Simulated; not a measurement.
A series of calculations on CH$_{3}$FS

Part 1: Relaxation

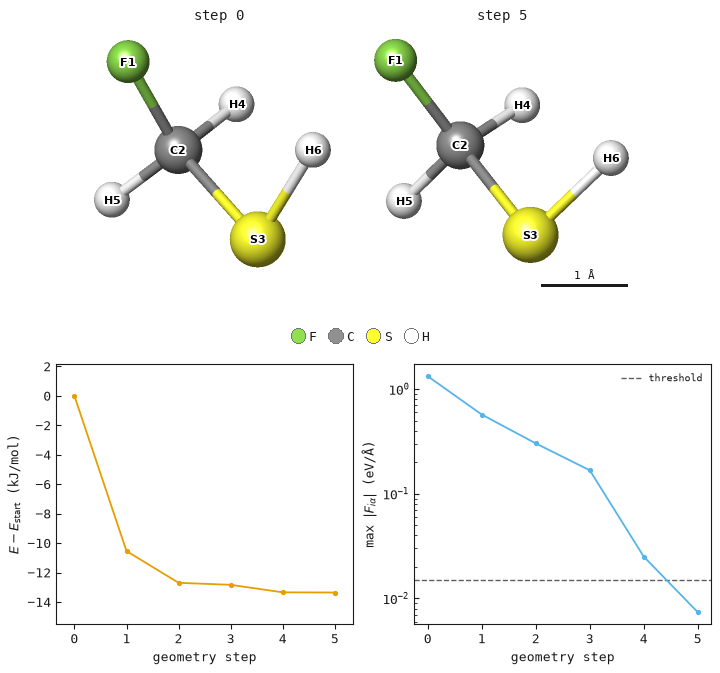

First and last geometry of a relaxation of CH3FS, with the history of the run. Style: ball-and-stick. Shown from a free direction.

The run was meant to prepare an end point of a later path (torsion) calculation, from a guessed geometry; whether the relaxed structure still is that end point isn't judged here.

All numbers below come from an electronic-structure code, RKS PBE0-D4/def2-mTZVP. (no spin polarisation; force threshold 0.015 eV/Å; at most 40 steps)

### Read the history and describe the run.

It converged. H6 moves most after the best rigid fit: 0.25 Å. By element the largest moves are H 0.25 Å, F 0.19 Å, S 0.17 Å, C 0.06 Å. Among the contacts that change: C2–H4 1.133 → 1.090 Å, S3–H6 1.377 → 1.352 Å, F1–C2 1.358 → 1.378 Å, C2–H5 1.098 → 1.091 Å. Among the angles between lasting bonds that change: F1–C2–H4 102.1° → 108.0°, S3–C2–H5 110.5° → 106.3°, H4–C2–H5 112.2° → 110.1°. Among other motions, groups turn about C2–S3 by about 25°. The energy falls by 13.4 kJ/mol in 5 geometry steps. Largest force component: 1.3 eV/Å at the start, 0.0074 eV/Å at the end. Cost: 8 s on 1 thread of Intel(R) Xeon(R) 6975P-C (Granite Rapids) (shared host), peak memory 0.15 GiB.

Part 2: Relaxation

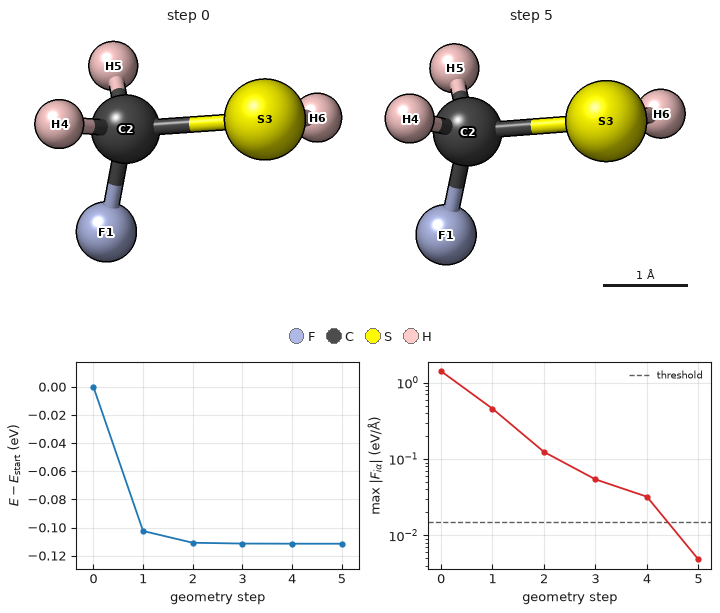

First and last geometry of a relaxation of CH$_{3}$FS, with the history of the run. A ball-and-stick model, seen from a free direction.

The run was meant to prepare an end point of a later path (torsion) calculation, from a guessed geometry; whether the relaxed structure still is that end point isn't judged here.

Theory: RKS PBE0-D4/def2-mTZVP. Set-up: no spin polarisation; force threshold 0.015 eV/Å; at most 40 steps.

**What do the curves and the structures tell?**

It converged. Over 5 geometry steps the energy falls by 0.111 eV. Largest force component: 1.4 eV/Å at the start, 0.0049 eV/Å at the end. The atom that moves furthest after the best rigid fit is H4 (0.11 Å). Largest moves by element: H 0.11 Å, F 0.07 Å, C 0.03 Å, S 0.03 Å. Near-neighbour distances that change, for instance: C2–H4 1.133 → 1.091 Å, S3–H6 1.377 → 1.352 Å, F1–C2 1.358 → 1.378 Å, C2–H5 1.098 → 1.090 Å. Bond angles that change, for instance: F1–C2–H4 102.1° → 108.6°, S3–C2–H4 111.7° → 106.3°, H4–C2–H5 112.2° → 110.0°. Cost: 8.9 s on 1 thread of Intel(R) Xeon(R) 6975P-C (Granite Rapids) (shared host), peak memory 0.15 GiB.

Part 3: Path

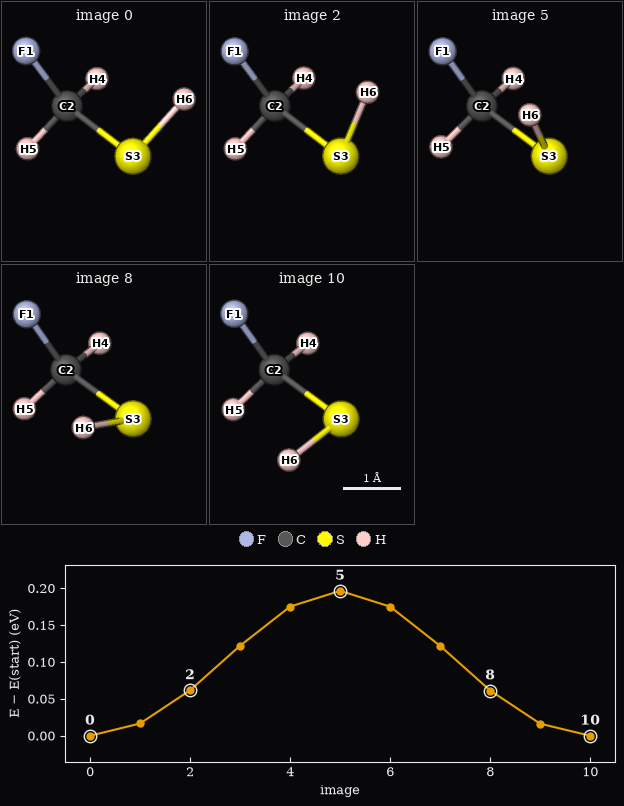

NEB run on CH$_{3}$FS. Images are numbered from 0 (start) to 10 (end). A ball-and-stick model, seen at a tilt.

Computed with RKS PBE0-D4/def2-mTZVP. Settings: 9 movable images; climbing image; force threshold 0.03 eV/Å; iteration limit 60; starting path by image-dependent pair potential.

Read off the barrier and say what moves.

The two ends have the same energy, and the highest point, image 5, lies 0.197 eV above the start. The motion is a rotation about the C2–S3 bond by about 145°. No bond forms or breaks between the ends. Among the angles between lasting bonds that change up to the highest image: S3–C2–H5 106.3° → 109.3°, C2–S3–H6 96.3° → 93.6°. The band converged in 5 iterations, with a climbing image at the top. At the top, the vibrational analysis gives one imaginary mode (334i cm⁻¹), as a transition state must have.
